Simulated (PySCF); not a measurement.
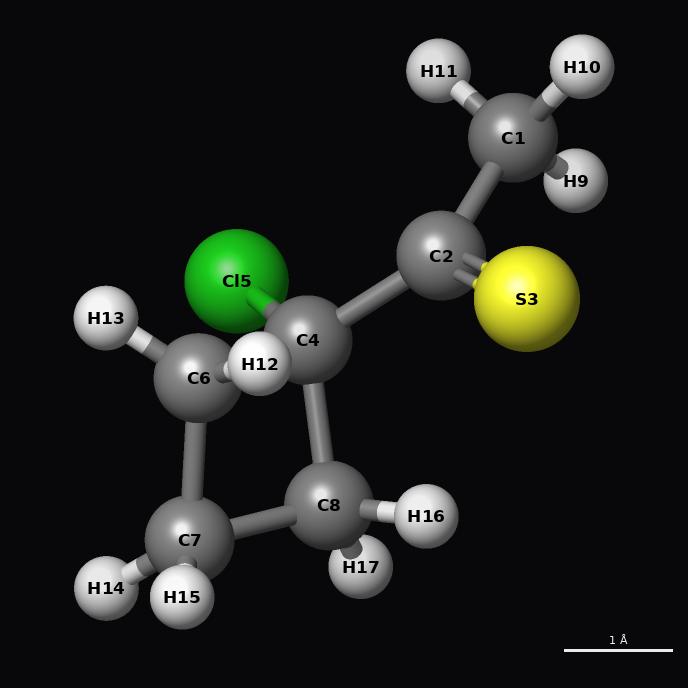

Atoms carry their numbers in the input. Geometry: a frame of a GFN2-xTB molecular-dynamics simulation, not a minimum.

> How are the neighbours of atom 2 arranged?

C2 has 3 neighbours (C1 at 1.52, S3 at 1.60, C4 at 1.56 Å); the arrangement is trigonal planar.

> How are the neighbours of atom 1 arranged?

C1 has 4 neighbours (C2 at 1.52, H9 at 1.09, H10 at 1.16, H11 at 1.06 Å); the arrangement is tetrahedral.

> Which bond is the longest?

C4–Cl5, 1.773 Å.

> What is the dihedral angle C1–C2–C4–C8?

124° in size, that is anticlinal.

Cost: the PBE0/pcSseg-1 NMR shielding run behind this (17 atoms in its input) needed 86 s on one thread (processor not recorded).
